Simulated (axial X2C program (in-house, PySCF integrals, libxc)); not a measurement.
**Run report: TsC⁺, relativistic diatomic calculation**

System: TsC⁺, single determinant with M_S = 0 and |Λ| = 0.
Method: PBE0, spin-free X2C-1e, Ts dyall-v2z, C dyall-v2z (cores contracted) (axial X2C program (in-house, PySCF integrals, libxc)).

**Outcome**

| quantity | value |
| --- | --- |
| outcome | converged |
| hardware | 1 thread of Arm Neoverse N1, 16 GiB of memory available, shared host |
| wall time | 6.3 s |
| peak memory | 0.35 GiB |

**What is odd here**

This input holds a deliberate oddity: few iterations (maxit = 5.0). The program ran to the end. Its numbers are those of the input as typed; this run alone doesn't show how far the oddity moves them. Limits: some points did not converge.

**Input**
```
{"zs": [117, 6], "q": 1, "bas": ["dyall-v2z", "dyall-v2z"], "levels": ["PBE0", "HF", "PBE50", "LDA"], "cc": false, "r0": 2.4, "npts": 10, "nst": 2, "ntry": 6, "opt": {"maxit": 5}}
```

The line is the task of a batch: nuclear charges, charge, bases, the levels to run, a first guess of the distance and further settings. This report covers PBE0 without spin-orbit coupling. The log is that of the reference distance 2.248 Å, started from orbitals converged before.

Launched within a batch (the task file carries these settings):
```bash
python <driver script> task.json out
```

**Output**
```
spin-free X2C-1e  PBE0
basis functions 172  fitting functions 977  grid points 5079
iter        total energy     max residual
   1     -53088.190980134     5.26e-06
   2     -53088.190980127     2.15e-05
   3     -53088.190980134     1.19e-06
   4     -53088.190980134     1.56e-07
converged
one-electron -71301.39291914  Coulomb 18841.19841694  exact exchange -193.75222696  xc functional -599.49442984  nuclear repulsion 165.25017885
```

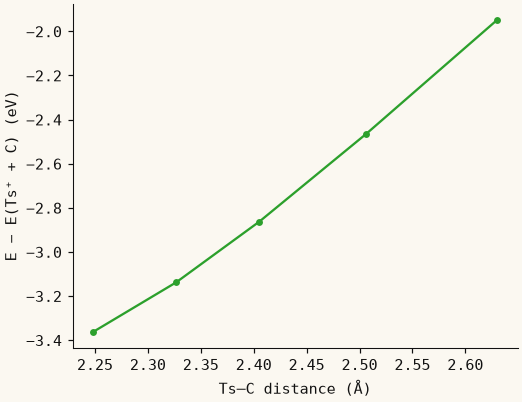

Figure 1. Energy at 5 bond lengths, for one set of occupations held fixed; the line joins the points. The lowest point is at 2.25 Å, the end of the range, so no minimum is bracketed. The lowest point lies 3.36 eV below Ts⁺ + C. 6 further points did not converge.
